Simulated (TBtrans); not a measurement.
# Eigenchannels: Li chain with two Li atoms in line

The transmission of a Li chain with two Li atoms in line is taken apart here into eigenchannels, independent ways through the junction (PBEsol in SIESTA and TBtrans, DZP basis). They are numbered by size at each energy, so that one number can stand for different waves at different energies. Both spins are treated alike.

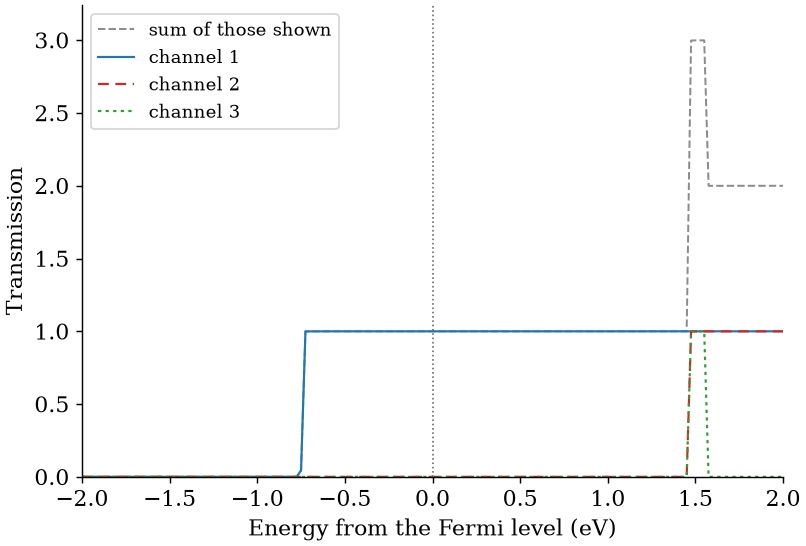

At the Fermi level channel 1, channel 2 and channel 3 pass 1.00, 0.00 and 0.00 of an electron wave for each spin; at low temperature practically all the current takes one of them. In this window channel 2 passes more than a tenth only from 1.48 eV on. The leads are straight, evenly spaced chains, which a free chain of such atoms needn't be.

Values given without a source come from calculations.

Measured cost: 0.7 s on 2 MPI ranks of Arm Neoverse V1, shared host (TBtrans, transmission, PBEsol, Li, 12 atoms, k-mesh 1×1×2, basis DZP, transverse mesh 1×1). The earlier runs whose files it reads are not counted.
